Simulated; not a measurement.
System: Al₃InAs₄, space group P-4m2, 8 atoms in the cell.

```
Al In As
1.0
     4.12522    0.00000    0.00000
     0.00000    4.12522    0.00000
     0.00000    0.00000   11.69310
Al In As
3 1 4
Direct
  0.00000 0.00000 0.74083
  0.50000 0.50000 0.50000
  0.00000 0.00000 0.25917
  0.50000 0.50000 0.00000
  0.50000 0.00000 0.62038
  0.00000 0.50000 0.37962
  0.50000 0.00000 0.14072
  0.00000 0.50000 0.85928
```

Computed with an electronic-structure code: DFT PBE, scalar-relativistic, plane waves, PAW, no spin polarisation, 8×8×4 k mesh, Gaussian smearing of 0.02 eV.

What does the calculation give for the electronic structure? The path is Γ–X–M–Γ–Z–R–A–Z|X–R|M–A.

A semiconductor. The gap along this path is 1.03 eV and direct: both edges lie at Γ. Two bands meet at the valence-band top at Γ: it is doubly degenerate (spin aside). The next level lies only 0.17 eV lower. The top valence band spans 2.4 eV and the lowest conduction band 1.9 eV. The direct gaps are 1.84 eV at Z, 1.03 eV at Γ and 3.54 eV at M.

The structure is an invented one, so it need not be a known or stable phase.

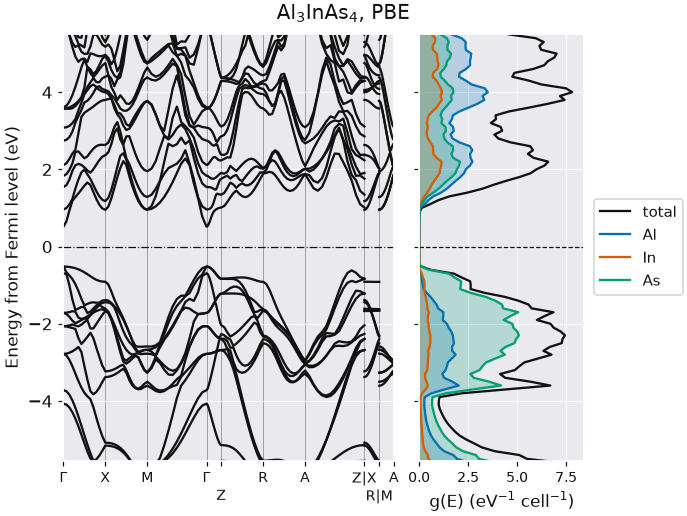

Band structure and density of states. Energies are counted from the Fermi level. The partial curves are projected on Löwdin-orthogonalised atomic shells.

Run time: the PBE single point behind this (8 atoms in its input) took 5.5 min of wall time on one thread of Intel Xeon Platinum 8259CL (Skylake/Cascade Lake), with a peak memory of 1.1 GiB. Command: `dft run input.yaml --threads 1 --pin off --max-ram 2560MiB --backend cpu --events-out ev --progress --plain --runs-dir out`. The host was shared, so the time is rough. The program was a development build.
